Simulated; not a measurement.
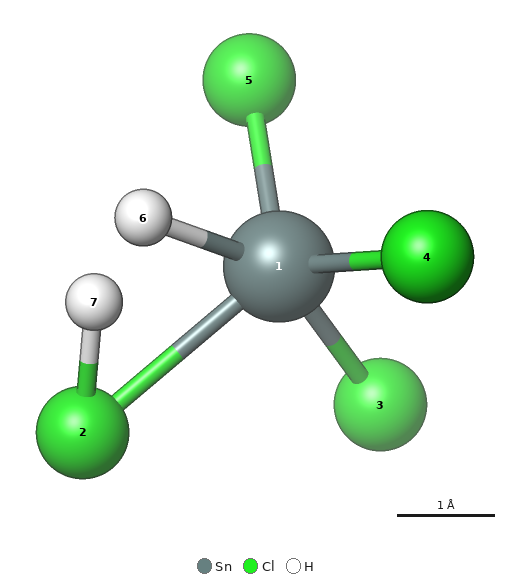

The input geometry (ball-and-stick view, seen at a tilt; atoms are numbered from 1 in the order of the input). Sticks mark near contacts. Bond lengths as drawn: Cl–H 1.55 Å, Cl–Sn 2.33 to 2.67 Å and H–Sn 1.90 Å.

# SnH2Cl4: molecular dynamics (part 1 of 5)

SnH2Cl4, computed with RKS BHLYP/def2-SVP.

It belongs to a series of runs on one base structure; here: dynamics from the highest image of the converged band. Figures and captions count atoms from 1; the log counts them from 0 in places.

## The input
```yaml
crystal:
  periodic: [false, false, false]
  atoms:
    - { symbol: Sn, position_ang: [-0.335338, -4.0e-06, -0.087783] }
    - { symbol: Cl, position_ang: [0.018205, 3.7e-05, 2.55844] }
    - { symbol: Cl, position_ang: [1.973695, -1.7e-05, -0.388648] }
    - { symbol: Cl, position_ang: [-0.976495, 1.987912, -1.113554] }
    - { symbol: Cl, position_ang: [-0.9765, -1.9879, -1.113594] }
    - { symbol: H, position_ang: [-1.912405, -2.7e-05, 0.963535] }
    - { symbol: H, position_ang: [-1.346364, -2.0e-06, 1.830104] }
basis:
  gaussian: { orbitals: def2-SVP }
hamiltonian:
  xc: { name: BHLYP }
md:
  timestep: 0.5
  n_steps: 200
  ensemble: nve
  temperature: 300.0
  initial_velocities: maxwell_boltzmann
  seed: 4614
```

Machine: 4 threads of Arm Neoverse V1, 24 GiB of memory available, shared host.

Command:
```bash
dft run input.yaml --threads 4 --pin off --max-ram 5120MiB --backend cpu --events-out ev --progress --plain --runs-dir out
```

## The program's output
```
Engine: dft, aarch64-unknown-linux-gnu
Functional definition: BHLYP
  parameter a = 0.5
  exchange = (1 - a)*b88_x + a*exact_x
  correlation = lyp_c
1154 factors; integrals over basis functions are off by at most 3.3e-4 eV
mean field evaluation 1: about -55936.9355 eV, gradient 2.4e1 eV
mean field evaluation 2: about -55936.7771 eV, gradient 2.7e1 eV
mean field evaluation 4: about -55938.6631 eV, gradient 5.0e-1 eV
mean field evaluation 8: about -55938.6696 eV, gradient 7.6e-3 eV
mean field -55938.66955887 eV, -2055.7081896966 hartree, gradient 5.0e-5 eV, S^2 0.000000; 0 other end points of the search recorded, 0 dependent functions left out
the calculation of the forces begins
reference -55938.66973099 eV, -2055.7081960216 hartree; 46, 46 occupied and 62, 62 virtual orbitals, 1154 factors
md step     0: t =     0.00 fs  T =   300.0 K  F+E_penalty+E_count = -55938.66955887 eV  E_kin = 0.193890 eV  conserved = -55938.47566888 eV  (24 SCF iters)
these checks for a lower state are left out or cut short: starts, cluster_reference, orbital_swaps, neighbouring_geometries, increment
1154 factors; integrals over basis functions are off by at most 3.1e-4 eV
mean field evaluation 16: about -55938.6637 eV, gradient 2.3e-3 eV
mean field -55938.66927081 eV, -2055.7081791106 hartree, gradient 1.8e-5 eV, S^2 0.000000; 0 other end points of the search recorded, 0 dependent functions left out
the calculation of the forces begins
reference -55938.66944300 eV, -2055.7081854384 hartree; 46, 46 occupied and 62, 62 virtual orbitals, 1154 factors
md step     1: t =     0.50 fs  T =   299.6 K  F+E_penalty+E_count = -55938.66927081 eV  E_kin = 0.193615 eV  conserved = -55938.47565571 eV  (29 SCF iters)
[... from here on the SCF iterations and repeated set-up lines of each step are left out, up to the last step ...]
md step     2: t =     1.00 fs  T =   298.6 K  F+E_penalty+E_count = -55938.66858607 eV  E_kin = 0.192953 eV  conserved = -55938.47563270 eV  (29 SCF iters)
md step     3: t =     1.50 fs  T =   297.5 K  F+E_penalty+E_count = -55938.66784545 eV  E_kin = 0.192246 eV  conserved = -55938.47559982 eV  (29 SCF iters)
md step     4: t =     2.00 fs  T =   297.1 K  F+E_penalty+E_count = -55938.66755074 eV  E_kin = 0.191994 eV  conserved = -55938.47555723 eV  (29 SCF iters)
md step     5: t =     2.50 fs  T =   298.4 K  F+E_penalty+E_count = -55938.66836137 eV  E_kin = 0.192856 eV  conserved = -55938.47550570 eV  (29 SCF iters)
md step     6: t =     3.00 fs  T =   302.7 K  F+E_penalty+E_count = -55938.67108550 eV  E_kin = 0.195639 eV  conserved = -55938.47544653 eV  (29 SCF iters)
md step     7: t =     3.50 fs  T =   311.4 K  F+E_penalty+E_count = -55938.67666071 eV  E_kin = 0.201278 eV  conserved = -55938.47538259 eV  (29 SCF iters)
md step     8: t =     4.00 fs  T =   326.1 K  F+E_penalty+E_count = -55938.68611075 eV  E_kin = 0.210790 eV  conserved = -55938.47532105 eV  (29 SCF iters)
md step     9: t =     4.50 fs  T =   348.4 K  F+E_penalty+E_count = -55938.70044854 eV  E_kin = 0.225173 eV  conserved = -55938.47527534 eV  (29 SCF iters)
md step    10: t =     5.00 fs  T =   379.4 K  F+E_penalty+E_count = -55938.72048644 eV  E_kin = 0.245217 eV  conserved = -55938.47526965 eV  (29 SCF iters)
md step    11: t =     5.50 fs  T =   419.6 K  F+E_penalty+E_count = -55938.74649794 eV  E_kin = 0.271156 eV  conserved = -55938.47534186 eV  (29 SCF iters)
md step    12: t =     6.00 fs  T =   467.5 K  F+E_penalty+E_count = -55938.77770167 eV  E_kin = 0.302163 eV  conserved = -55938.47553893 eV  (29 SCF iters)
md step    13: t =     6.50 fs  T =   519.5 K  F+E_penalty+E_count = -55938.81166106 eV  E_kin = 0.335769 eV  conserved = -55938.47589165 eV  (29 SCF iters)
md step    14: t =     7.00 fs  T =   568.9 K  F+E_penalty+E_count = -55938.84400687 eV  E_kin = 0.367656 eV  conserved = -55938.47635131 eV  (29 SCF iters)
md step    15: t =     7.50 fs  T =   607.6 K  F+E_penalty+E_count = -55938.86939616 eV  E_kin = 0.392690 eV  conserved = -55938.47670592 eV  (29 SCF iters)
md step    16: t =     8.00 fs  T =   631.6 K  F+E_penalty+E_count = -55938.88478149 eV  E_kin = 0.408193 eV  conserved = -55938.47658845 eV  (26 SCF iters)
md step    17: t =     8.50 fs  T =   647.8 K  F+E_penalty+E_count = -55938.89447476 eV  E_kin = 0.418690 eV  conserved = -55938.47578514 eV  (29 SCF iters)
md step    18: t =     9.00 fs  T =   677.0 K  F+E_penalty+E_count = -55938.91227663 eV  E_kin = 0.437515 eV  conserved = -55938.47476198 eV  (29 SCF iters)
md step    19: t =     9.50 fs  T =   741.6 K  F+E_penalty+E_count = -55938.95386060 eV  E_kin = 0.479312 eV  conserved = -55938.47454894 eV  (29 SCF iters)
md step    20: t =    10.00 fs  T =   845.8 K  F+E_penalty+E_count = -55939.02217760 eV  E_kin = 0.546631 eV  conserved = -55938.47554709 eV  (30 SCF iters)
md step    21: t =    10.50 fs  T =   967.5 K  F+E_penalty+E_count = -55939.10219093 eV  E_kin = 0.625274 eV  conserved = -55938.47691716 eV  (30 SCF iters)
md step    22: t =    11.00 fs  T =  1075.6 K  F+E_penalty+E_count = -55939.17278680 eV  E_kin = 0.695155 eV  conserved = -55938.47763212 eV  (30 SCF iters)
md step    23: t =    11.50 fs  T =  1151.9 K  F+E_penalty+E_count = -55939.22194208 eV  E_kin = 0.744495 eV  conserved = -55938.47744716 eV  (30 SCF iters)
md step    24: t =    12.00 fs  T =  1198.4 K  F+E_penalty+E_count = -55939.25123210 eV  E_kin = 0.774508 eV  conserved = -55938.47672361 eV  (30 SCF iters)
md step    25: t =    12.50 fs  T =  1230.3 K  F+E_penalty+E_count = -55939.27104952 eV  E_kin = 0.795147 eV  conserved = -55938.47590265 eV  (30 SCF iters)
md step    26: t =    13.00 fs  T =  1266.6 K  F+E_penalty+E_count = -55939.29387430 eV  E_kin = 0.818594 eV  conserved = -55938.47528059 eV  (30 SCF iters)
md step    27: t =    13.50 fs  T =  1321.9 K  F+E_penalty+E_count = -55939.32937650 eV  E_kin = 0.854349 eV  conserved = -55938.47502707 eV  (29 SCF iters)
md step    28: t =    14.00 fs  T =  1402.2 K  F+E_penalty+E_count = -55939.38148421 eV  E_kin = 0.906234 eV  conserved = -55938.47525046 eV  (29 SCF iters)
md step    29: t =    14.50 fs  T =  1501.8 K  F+E_penalty+E_count = -55939.44663995 eV  E_kin = 0.970641 eV  conserved = -55938.47599890 eV  (29 SCF iters)
md step    30: t =    15.00 fs  T =  1603.3 K  F+E_penalty+E_count = -55939.51333416 eV  E_kin = 1.036182 eV  conserved = -55938.47715186 eV  (29 SCF iters)
md step    31: t =    15.50 fs  T =  1680.9 K  F+E_penalty+E_count = -55939.56458500 eV  E_kin = 1.086365 eV  conserved = -55938.47822026 eV  (30 SCF iters)
md step    32: t =    16.00 fs  T =  1714.0 K  F+E_penalty+E_count = -55939.58606268 eV  E_kin = 1.107767 eV  conserved = -55938.47829526 eV  (29 SCF iters)
md step    33: t =    16.50 fs  T =  1706.3 K  F+E_penalty+E_count = -55939.57954519 eV  E_kin = 1.102809 eV  conserved = -55938.47673576 eV  (31 SCF iters)
md step    34: t =    17.00 fs  T =  1695.6 K  F+E_penalty+E_count = -55939.57046066 eV  E_kin = 1.095884 eV  conserved = -55938.47457631 eV  (26 SCF iters)
md step    35: t =    17.50 fs  T =  1727.8 K  F+E_penalty+E_count = -55939.59091135 eV  E_kin = 1.116701 eV  conserved = -55938.47421007 eV  (31 SCF iters)
md step    36: t =    18.00 fs  T =  1810.3 K  F+E_penalty+E_count = -55939.64608055 eV  E_kin = 1.169975 eV  conserved = -55938.47610537 eV  (30 SCF iters)
md step    37: t =    18.50 fs  T =  1903.0 K  F+E_penalty+E_count = -55939.70795885 eV  E_kin = 1.229910 eV  conserved = -55938.47804906 eV  (31 SCF iters)
md step    38: t =    19.00 fs  T =  1961.4 K  F+E_penalty+E_count = -55939.74603261 eV  E_kin = 1.267633 eV  conserved = -55938.47839986 eV  (31 SCF iters)
md step    39: t =    19.50 fs  T =  1972.5 K  F+E_penalty+E_count = -55939.75227222 eV  E_kin = 1.274824 eV  conserved = -55938.47744834 eV  (31 SCF iters)
md step    40: t =    20.00 fs  T =  1954.2 K  F+E_penalty+E_count = -55939.73915718 eV  E_kin = 1.263012 eV  conserved = -55938.47614567 eV  (30 SCF iters)
md step    41: t =    20.50 fs  T =  1935.4 K  F+E_penalty+E_count = -55939.72598926 eV  E_kin = 1.250846 eV  conserved = -55938.47514337 eV  (30 SCF iters)
md step    42: t =    21.00 fs  T =  1939.6 K  F+E_penalty+E_count = -55939.72828689 eV  E_kin = 1.253578 eV  conserved = -55938.47470867 eV  (30 SCF iters)
md step    43: t =    21.50 fs  T =  1977.4 K  F+E_penalty+E_count = -55939.75288507 eV  E_kin = 1.277973 eV  conserved = -55938.47491243 eV  (30 SCF iters)
md step    44: t =    22.00 fs  T =  2043.5 K  F+E_penalty+E_count = -55939.79647475 eV  E_kin = 1.320741 eV  conserved = -55938.47573385 eV  (30 SCF iters)
md step    45: t =    22.50 fs  T =  2118.4 K  F+E_penalty+E_count = -55939.84613644 eV  E_kin = 1.369144 eV  conserved = -55938.47699270 eV  (30 SCF iters)
md step    46: t =    23.00 fs  T =  2173.5 K  F+E_penalty+E_count = -55939.88285121 eV  E_kin = 1.404704 eV  conserved = -55938.47814688 eV  (30 SCF iters)
md step    47: t =    23.50 fs  T =  2185.3 K  F+E_penalty+E_count = -55939.89060942 eV  E_kin = 1.412376 eV  conserved = -55938.47823344 eV  (30 SCF iters)
md step    48: t =    24.00 fs  T =  2157.2 K  F+E_penalty+E_count = -55939.87080670 eV  E_kin = 1.394221 eV  conserved = -55938.47658567 eV  (30 SCF iters)
md step    49: t =    24.50 fs  T =  2128.7 K  F+E_penalty+E_count = -55939.85009686 eV  E_kin = 1.375774 eV  conserved = -55938.47432335 eV  (27 SCF iters)
md step    50: t =    25.00 fs  T =  2147.7 K  F+E_penalty+E_count = -55939.86206121 eV  E_kin = 1.388080 eV  conserved = -55938.47398097 eV  (27 SCF iters)
md step    51: t =    25.50 fs  T =  2221.3 K  F+E_penalty+E_count = -55939.91162594 eV  E_kin = 1.435631 eV  conserved = -55938.47599485 eV  (27 SCF iters)
md step    52: t =    26.00 fs  T =  2307.3 K  F+E_penalty+E_count = -55939.96918409 eV  E_kin = 1.491192 eV  conserved = -55938.47799216 eV  (29 SCF iters)
md step    53: t =    26.50 fs  T =  2359.7 K  F+E_penalty+E_count = -55940.00340844 eV  E_kin = 1.525097 eV  conserved = -55938.47831096 eV  (27 SCF iters)
md step    54: t =    27.00 fs  T =  2366.5 K  F+E_penalty+E_count = -55940.00676622 eV  E_kin = 1.529458 eV  conserved = -55938.47730817 eV  (26 SCF iters)
md step    55: t =    27.50 fs  T =  2346.6 K  F+E_penalty+E_count = -55939.99261443 eV  E_kin = 1.516630 eV  conserved = -55938.47598460 eV  (27 SCF iters)
md step    56: t =    28.00 fs  T =  2329.7 K  F+E_penalty+E_count = -55939.98071057 eV  E_kin = 1.505710 eV  conserved = -55938.47500057 eV  (27 SCF iters)
md step    57: t =    28.50 fs  T =  2339.1 K  F+E_penalty+E_count = -55939.98640073 eV  E_kin = 1.511786 eV  conserved = -55938.47461446 eV  (27 SCF iters)
md step    58: t =    29.00 fs  T =  2384.2 K  F+E_penalty+E_count = -55940.01581807 eV  E_kin = 1.540934 eV  conserved = -55938.47488426 eV  (27 SCF iters)
md step    59: t =    29.50 fs  T =  2458.4 K  F+E_penalty+E_count = -55940.06462207 eV  E_kin = 1.588846 eV  conserved = -55938.47577651 eV  (26 SCF iters)
md step    60: t =    30.00 fs  T =  2540.2 K  F+E_penalty+E_count = -55940.11882561 eV  E_kin = 1.641748 eV  conserved = -55938.47707804 eV  (26 SCF iters)
md step    61: t =    30.50 fs  T =  2600.4 K  F+E_penalty+E_count = -55940.15880998 eV  E_kin = 1.680609 eV  conserved = -55938.47820102 eV  (26 SCF iters)
md step    62: t =    31.00 fs  T =  2616.3 K  F+E_penalty+E_count = -55940.16906454 eV  E_kin = 1.690895 eV  conserved = -55938.47816939 eV  (26 SCF iters)
md step    63: t =    31.50 fs  T =  2593.7 K  F+E_penalty+E_count = -55940.15272833 eV  E_kin = 1.676329 eV  conserved = -55938.47639904 eV  (25 SCF iters)
md step    64: t =    32.00 fs  T =  2574.4 K  F+E_penalty+E_count = -55940.13801735 eV  E_kin = 1.663820 eV  conserved = -55938.47419714 eV  (27 SCF iters)
md step    65: t =    32.50 fs  T =  2604.5 K  F+E_penalty+E_count = -55940.15738984 eV  E_kin = 1.683302 eV  conserved = -55938.47408818 eV  (27 SCF iters)
md step    66: t =    33.00 fs  T =  2686.4 K  F+E_penalty+E_count = -55940.21240795 eV  E_kin = 1.736191 eV  conserved = -55938.47621646 eV  (27 SCF iters)
md step    67: t =    33.50 fs  T =  2775.3 K  F+E_penalty+E_count = -55940.27177722 eV  E_kin = 1.793661 eV  conserved = -55938.47811642 eV  (25 SCF iters)
md step    68: t =    34.00 fs  T =  2827.3 K  F+E_penalty+E_count = -55940.30554946 eV  E_kin = 1.827252 eV  conserved = -55938.47829776 eV  (26 SCF iters)
md step    69: t =    34.50 fs  T =  2833.3 K  F+E_penalty+E_count = -55940.30837239 eV  E_kin = 1.831139 eV  conserved = -55938.47723355 eV  (25 SCF iters)
md step    70: t =    35.00 fs  T =  2814.2 K  F+E_penalty+E_count = -55940.29473746 eV  E_kin = 1.818815 eV  conserved = -55938.47592283 eV  (27 SCF iters)
md step    71: t =    35.50 fs  T =  2799.6 K  F+E_penalty+E_count = -55940.28435611 eV  E_kin = 1.809367 eV  conserved = -55938.47498919 eV  (26 SCF iters)
md step    72: t =    36.00 fs  T =  2811.7 K  F+E_penalty+E_count = -55940.29185912 eV  E_kin = 1.817192 eV  conserved = -55938.47466698 eV  (26 SCF iters)
md step    73: t =    36.50 fs  T =  2858.4 K  F+E_penalty+E_count = -55940.32239682 eV  E_kin = 1.847392 eV  conserved = -55938.47500504 eV  (26 SCF iters)
md step    74: t =    37.00 fs  T =  2931.5 K  F+E_penalty+E_count = -55940.37059016 eV  E_kin = 1.894635 eV  conserved = -55938.47595474 eV  (26 SCF iters)
md step    75: t =    37.50 fs  T =  3008.4 K  F+E_penalty+E_count = -55940.42158195 eV  E_kin = 1.944302 eV  conserved = -55938.47727949 eV  (28 SCF iters)
md step    76: t =    38.00 fs  T =  3059.1 K  F+E_penalty+E_count = -55940.45547621 eV  E_kin = 1.977127 eV  conserved = -55938.47834896 eV  (28 SCF iters)
md step    77: t =    38.50 fs  T =  3062.9 K  F+E_penalty+E_count = -55940.45772257 eV  E_kin = 1.979561 eV  conserved = -55938.47816142 eV  (28 SCF iters)
md step    78: t =    39.00 fs  T =  3028.8 K  F+E_penalty+E_count = -55940.43375840 eV  E_kin = 1.957500 eV  conserved = -55938.47625813 eV  (28 SCF iters)
md step    79: t =    39.50 fs  T =  3000.7 K  F+E_penalty+E_count = -55940.41353691 eV  E_kin = 1.939381 eV  conserved = -55938.47415555 eV  (29 SCF iters)
md step    80: t =    40.00 fs  T =  3022.8 K  F+E_penalty+E_count = -55940.42793715 eV  E_kin = 1.953624 eV  conserved = -55938.47431302 eV  (29 SCF iters)
md step    81: t =    40.50 fs  T =  3091.7 K  F+E_penalty+E_count = -55940.47469732 eV  E_kin = 1.998156 eV  conserved = -55938.47654102 eV  (29 SCF iters)
md step    82: t =    41.00 fs  T =  3160.6 K  F+E_penalty+E_count = -55940.52097838 eV  E_kin = 2.042670 eV  conserved = -55938.47830851 eV  (28 SCF iters)
md step    83: t =    41.50 fs  T =  3187.9 K  F+E_penalty+E_count = -55940.53866276 eV  E_kin = 2.060332 eV  conserved = -55938.47833087 eV  (28 SCF iters)
md step    84: t =    42.00 fs  T =  3168.3 K  F+E_penalty+E_count = -55940.52485913 eV  E_kin = 2.047658 eV  conserved = -55938.47720148 eV  (28 SCF iters)
md step    85: t =    42.50 fs  T =  3124.4 K  F+E_penalty+E_count = -55940.49523585 eV  E_kin = 2.019330 eV  conserved = -55938.47590575 eV  (28 SCF iters)
md step    86: t =    43.00 fs  T =  3085.8 K  F+E_penalty+E_count = -55940.46940846 eV  E_kin = 1.994385 eV  conserved = -55938.47502395 eV  (28 SCF iters)
md step    87: t =    43.50 fs  T =  3073.6 K  F+E_penalty+E_count = -55940.46125042 eV  E_kin = 1.986486 eV  conserved = -55938.47476478 eV  (29 SCF iters)
md step    88: t =    44.00 fs  T =  3094.2 K  F+E_penalty+E_count = -55940.47492416 eV  E_kin = 1.999758 eV  conserved = -55938.47516596 eV  (29 SCF iters)
md step    89: t =    44.50 fs  T =  3137.7 K  F+E_penalty+E_count = -55940.50405997 eV  E_kin = 2.027894 eV  conserved = -55938.47616618 eV  (28 SCF iters)
md step    90: t =    45.00 fs  T =  3180.5 K  F+E_penalty+E_count = -55940.53306005 eV  E_kin = 2.055562 eV  conserved = -55938.47749801 eV  (27 SCF iters)
md step    91: t =    45.50 fs  T =  3192.9 K  F+E_penalty+E_count = -55940.54203793 eV  E_kin = 2.063555 eV  conserved = -55938.47848296 eV  (26 SCF iters)
md step    92: t =    46.00 fs  T =  3156.1 K  F+E_penalty+E_count = -55940.51787247 eV  E_kin = 2.039760 eV  conserved = -55938.47811214 eV  (26 SCF iters)
md step    93: t =    46.50 fs  T =  3083.2 K  F+E_penalty+E_count = -55940.46874896 eV  E_kin = 1.992680 eV  conserved = -55938.47606932 eV  (25 SCF iters)
md step    94: t =    47.00 fs  T =  3020.8 K  F+E_penalty+E_count = -55940.42644883 eV  E_kin = 1.952362 eV  conserved = -55938.47408696 eV  (26 SCF iters)
md step    95: t =    47.50 fs  T =  3010.1 K  F+E_penalty+E_count = -55940.41996571 eV  E_kin = 1.945450 eV  conserved = -55938.47451560 eV  (26 SCF iters)
md step    96: t =    48.00 fs  T =  3042.5 K  F+E_penalty+E_count = -55940.44314933 eV  E_kin = 1.966344 eV  conserved = -55938.47680570 eV  (27 SCF iters)
md step    97: t =    48.50 fs  T =  3069.3 K  F+E_penalty+E_count = -55940.46211317 eV  E_kin = 1.983712 eV  conserved = -55938.47840128 eV  (25 SCF iters)
md step    98: t =    49.00 fs  T =  3052.6 K  F+E_penalty+E_count = -55940.45112928 eV  E_kin = 1.972884 eV  conserved = -55938.47824509 eV  (25 SCF iters)
md step    99: t =    49.50 fs  T =  2990.9 K  F+E_penalty+E_count = -55940.41006238 eV  E_kin = 1.933021 eV  conserved = -55938.47704134 eV  (25 SCF iters)
md step   100: t =    50.00 fs  T =  2909.1 K  F+E_penalty+E_count = -55940.35588786 eV  E_kin = 1.880136 eV  conserved = -55938.47575219 eV  (25 SCF iters)
md step   101: t =    50.50 fs  T =  2836.6 K  F+E_penalty+E_count = -55940.30823389 eV  E_kin = 1.833322 eV  conserved = -55938.47491175 eV  (26 SCF iters)
md step   102: t =    51.00 fs  T =  2793.8 K  F+E_penalty+E_count = -55940.28035454 eV  E_kin = 1.805651 eV  conserved = -55938.47470319 eV  (26 SCF iters)
md step   103: t =    51.50 fs  T =  2785.8 K  F+E_penalty+E_count = -55940.27559336 eV  E_kin = 1.800439 eV  conserved = -55938.47515416 eV  (25 SCF iters)
md step   104: t =    52.00 fs  T =  2801.5 K  F+E_penalty+E_count = -55940.28677982 eV  E_kin = 1.810590 eV  conserved = -55938.47619017 eV  (26 SCF iters)
md step   105: t =    52.50 fs  T =  2816.5 K  F+E_penalty+E_count = -55940.29779909 eV  E_kin = 1.820289 eV  conserved = -55938.47750991 eV  (25 SCF iters)
md step   106: t =    53.00 fs  T =  2801.6 K  F+E_penalty+E_count = -55940.28907616 eV  E_kin = 1.810691 eV  conserved = -55938.47838554 eV  (25 SCF iters)
md step   107: t =    53.50 fs  T =  2741.0 K  F+E_penalty+E_count = -55940.24929631 eV  E_kin = 1.771484 eV  conserved = -55938.47781190 eV  (25 SCF iters)
md step   108: t =    54.00 fs  T =  2652.0 K  F+E_penalty+E_count = -55940.18965278 eV  E_kin = 1.714011 eV  conserved = -55938.47564134 eV  (25 SCF iters)
md step   109: t =    54.50 fs  T =  2583.6 K  F+E_penalty+E_count = -55940.14356659 eV  E_kin = 1.669751 eV  conserved = -55938.47381556 eV  (25 SCF iters)
md step   110: t =    55.00 fs  T =  2573.3 K  F+E_penalty+E_count = -55940.13765141 eV  E_kin = 1.663131 eV  conserved = -55938.47452063 eV  (25 SCF iters)
md step   111: t =    55.50 fs  T =  2607.0 K  F+E_penalty+E_count = -55940.16176203 eV  E_kin = 1.684913 eV  conserved = -55938.47684859 eV  (25 SCF iters)
md step   112: t =    56.00 fs  T =  2635.0 K  F+E_penalty+E_count = -55940.18125836 eV  E_kin = 1.702994 eV  conserved = -55938.47826455 eV  (25 SCF iters)
```

Run time: the BHLYP/def2-SVP dynamics run behind this (7 atoms in its input) took 7.2 min of wall time on 4 threads of Arm Neoverse V1. The machine was shared with other jobs. The program was a development build.
